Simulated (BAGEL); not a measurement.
**UHF/6-31G(d) (density fitting with qzvpp-jkfit, spherical functions) run of C2H5Mg (SMILES C[CH2][Mg])**

Aim: the vertical ionisation energy of C2H5Mg at UHF/6-31G* (density fitting with qzvpp-jkfit, spherical functions), from 2 runs. 

The results are computed with BAGEL 1.2.2.

### Step 1. The system as given

C2H5Mg has 8 atoms, charge 0, and is taken as a doublet. As SMILES, `C[CH2][Mg]`. The shape is that of a PBE0-D4/def2-TZVP optimisation.

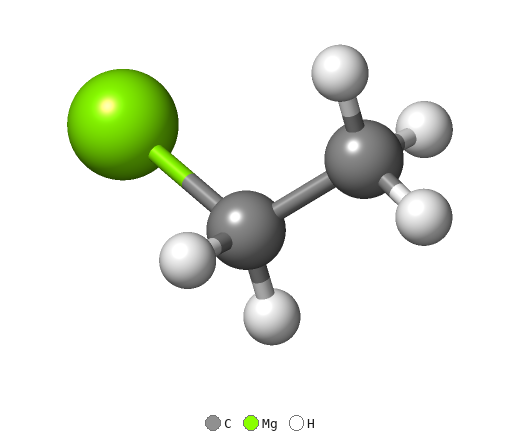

Viewed from a chosen angle; carbon grey, magnesium green, hydrogen white.

### Step 2. The energy at UHF/6-31G(d) (density fitting with qzvpp-jkfit, spherical functions)

The input, input.json:

```json
{ "bagel": [

{
  "title": "molecule",
  "basis": "6-31gs.json",
  "df_basis": "qzvpp-jkfit",
  "angstrom": "true",
  "geometry": [
    { "atom": "C", "xyz": [      -0.504000,       0.584100,      -0.268400 ] },
    { "atom": "C", "xyz": [       0.312100,      -0.638400,       0.131900 ] },
    { "atom": "Mg", "xyz": [       2.136000,      -0.216800,       1.176100 ] },
    { "atom": "H", "xyz": [      -1.426400,       0.315800,      -0.799200 ] },
    { "atom": "H", "xyz": [       0.054600,       1.252400,      -0.931000 ] },
    { "atom": "H", "xyz": [      -0.804700,       1.179700,       0.599100 ] },
    { "atom": "H", "xyz": [       0.592000,      -1.230700,      -0.747400 ] },
    { "atom": "H", "xyz": [      -0.267500,      -1.303400,       0.783000 ] }
  ]
},

{
  "title": "uhf",
  "nopen": 1
},

{
  "title": "print",
  "file": "orbitals.molden",
  "orbitals": "true"
}

]}
```

The basis set 6-31G* is read from a file made from the Basis Set Exchange's data (not shown).

Launch:

```
$ BAGEL_NUM_THREADS=1 BAGEL input.json > input.out
```

Log:

```text
* using 1 threads per process

  ===============================================================
  ===============================================================

  *** Geometry ***

  { "atom" : "C", "xyz" : [     -0.952422,      1.103789,     -0.507202 ] },
  { "atom" : "C", "xyz" : [      0.589784,     -1.206401,      0.249255 ] },
  { "atom" : "Mg", "xyz" : [      4.036455,     -0.409693,      2.222507 ] },
  { "atom" : "H", "xyz" : [     -2.695505,      0.596776,     -1.510269 ] },
  { "atom" : "H", "xyz" : [      0.103179,      2.366693,     -1.759335 ] },
  { "atom" : "H", "xyz" : [     -1.520663,      2.229310,      1.132135 ] },
  { "atom" : "H", "xyz" : [      1.118718,     -2.325686,     -1.412381 ] },
  { "atom" : "H", "xyz" : [     -0.505502,     -2.463069,      1.479656 ] },

  Number of auxiliary basis functions:      352

  Since a DF basis is specified, we compute 2- and 3-index integrals:
    o Being stored without compression. Storage requirement is 0.009 GB

  Number of basis functions:       56
  Number of electrons      :       29

    * METHOD: MOLECULE                             0.11

  *** Open-shell HF ***

  === Nuclear Repulsion ===
    76.8076648084

      * DIIS with orbital gradients will be used.

  === UHF iteration (6-31gs.json) ===
      0       -278.09193705          0.03631328           0.03
      1       -278.17374250          0.01768396           0.04
      2       -278.19278192          0.00992562           0.03
      3       -278.19939705          0.00134499           0.03
      4       -278.20050487          0.00051494           0.03
      5       -278.20069932          0.00028429           0.03
      6       -278.20078485          0.00012279           0.04
      7       -278.20080874          0.00007811           0.03
      8       -278.20082940          0.00002489           0.04
      9       -278.20083171          0.00000591           0.03
     10       -278.20083185          0.00000260           0.03
     11       -278.20083191          0.00000105           0.03
     12       -278.20083193          0.00000062           0.03
     13       -278.20083194          0.00000035           0.03
     14       -278.20083195          0.00000018           0.04
     15       -278.20083195          0.00000008           0.03
     16       -278.20083195          0.00000002           0.04
     17       -278.20083195          0.00000001           0.03
     18       -278.20083195          0.00000000           0.03
    * SCF iteration converged.

    * S^2 (UHF) is 0.7692

    * Permanent dipole moment:
           (   -0.271411,     0.006594,    -0.152122) a.u.

    * METHOD: UHF                                  0.73

    * METHOD: PRINT                                0.01

  ===============================================================
```

Run time: 0.97 s. Hardware: 1 thread of Arm Neoverse V1, shared host.

### Step 3. The singlet cation, same level

The input, input.json:

```json
{ "bagel": [

{
  "title": "molecule",
  "basis": "6-31gs.json",
  "df_basis": "qzvpp-jkfit",
  "angstrom": "true",
  "geometry": [
    { "atom": "C", "xyz": [   -0.504000,    0.584100,   -0.268400 ] },
    { "atom": "C", "xyz": [    0.312100,   -0.638400,    0.131900 ] },
    { "atom": "Mg", "xyz": [    2.136000,   -0.216800,    1.176100 ] },
    { "atom": "H", "xyz": [   -1.426400,    0.315800,   -0.799200 ] },
    { "atom": "H", "xyz": [    0.054600,    1.252400,   -0.931000 ] },
    { "atom": "H", "xyz": [   -0.804700,    1.179700,    0.599100 ] },
    { "atom": "H", "xyz": [    0.592000,   -1.230700,   -0.747400 ] },
    { "atom": "H", "xyz": [   -0.267500,   -1.303400,    0.783000 ] }
  ]
},
{ "title": "hf", "charge": 1 },
{ "title": "print", "file": "orbitals.molden", "orbitals": "true" }

]}
```

The basis set 6-31G* is read from a file made from the Basis Set Exchange's data (not shown).

Launch:

```
$ BAGEL_NUM_THREADS=1 BAGEL input.json > input.out
```

Log:

```text
* using 1 threads per process

  ===============================================================
  ===============================================================

  *** Geometry ***

  { "atom" : "C", "xyz" : [     -0.952422,      1.103789,     -0.507202 ] },
  { "atom" : "C", "xyz" : [      0.589784,     -1.206401,      0.249255 ] },
  { "atom" : "Mg", "xyz" : [      4.036455,     -0.409693,      2.222507 ] },
  { "atom" : "H", "xyz" : [     -2.695505,      0.596776,     -1.510269 ] },
  { "atom" : "H", "xyz" : [      0.103179,      2.366693,     -1.759335 ] },
  { "atom" : "H", "xyz" : [     -1.520663,      2.229310,      1.132135 ] },
  { "atom" : "H", "xyz" : [      1.118718,     -2.325686,     -1.412381 ] },
  { "atom" : "H", "xyz" : [     -0.505502,     -2.463069,      1.479656 ] },

  Number of auxiliary basis functions:      352

  Since a DF basis is specified, we compute 2- and 3-index integrals:
    o Being stored without compression. Storage requirement is 0.009 GB

  Number of basis functions:       56
  Number of electrons      :       29

    * METHOD: MOLECULE                             0.11

  *** RHF ***

  === Nuclear Repulsion ===
    76.8076648084

      * DIIS with orbital gradients will be used.

  === RHF iteration (6-31gs.json) ===
      0       -277.89951638          0.01624371           0.02
      1       -277.95592391          0.00713518           0.02
      2       -277.96760810          0.00207397           0.02
      3       -277.96875662          0.00043698           0.02
      4       -277.96881498          0.00012216           0.02
      5       -277.96882313          0.00004123           0.02
      6       -277.96882413          0.00001242           0.02
      7       -277.96882424          0.00000423           0.02
      8       -277.96882425          0.00000069           0.02
      9       -277.96882425          0.00000027           0.02
     10       -277.96882425          0.00000008           0.02
     11       -277.96882425          0.00000002           0.02
     12       -277.96882425          0.00000001           0.02
    * SCF iteration converged.

    * Permanent dipole moment:
           (   -2.823996,     0.054984,    -1.583131) a.u.

    * METHOD: HF                                   0.28

    * METHOD: PRINT                                0.01

  ===============================================================
```

It took 0.52 s on 1 thread of Arm Neoverse V1, shared host.

### Step 4. What came out

Level: UHF/6-31G* (density fitting with qzvpp-jkfit, spherical functions).

| quantity | value |
| --- | --- |
| doublet C2H5Mg: total energy | -278.20083 Eh |
| doublet C2H5Mg: dipole moment | 0.79 D |
| doublet C2H5Mg: ⟨S²⟩ | 0.769 |
| singlet cation: total energy | -277.96882 Eh |
| singlet cation: HOMO energy | -14.26 eV |
| singlet cation: LUMO energy | -5.86 eV |
| singlet cation: HOMO–LUMO gap | 8.39 eV |
| vertical ionisation energy (to the singlet cation) | 6.313 eV |

**Reading.** Removing an electron at fixed nuclei costs 6.31 eV (146 kcal/mol). Only the singlet of the ionised species was computed; a triplet could lie lower.
